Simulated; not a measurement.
# Transmission over the surface Brillouin zone: Ir(111) / three layers of Al(111) / Ir(111)

Electrons pass Ir(111) / three layers of Al(111) / Ir(111) along the stacking direction (PBE). Each point is one wave vector in the plane, which is kept on the way through; one spin is counted, at 0.01 eV from the Fermi level. The mesh has 30 × 30 points. All parts share one lattice in the plane, so those that would have another are stretched or squeezed there. The atoms stand where they were built, without relaxation. Spin–orbit coupling is left out.

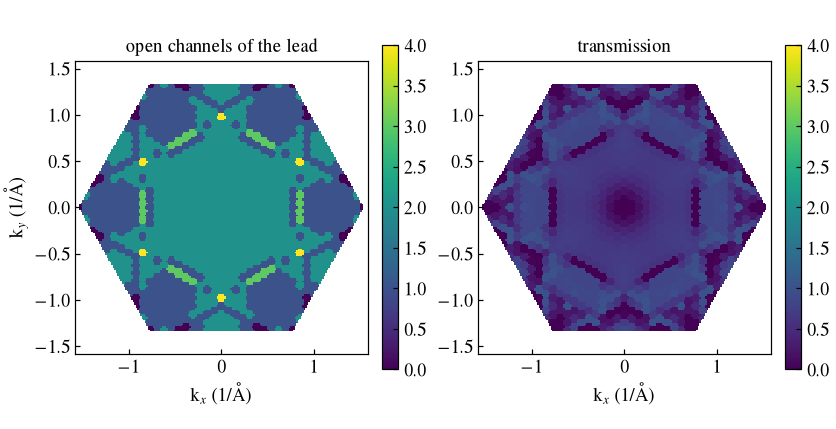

Averaged over the zone the lead offers 1.58 channels a cell and 0.57 passes, 36 %.

Unless a measurement is named, the values are calculated.

Cost of the run (SCF and transmission, PBE, AlIr3, 12 atoms, k-mesh 16×16×1, cutoff 420 eV): 2 min of wall time on 4 threads of Arm Neoverse V2, shared host.
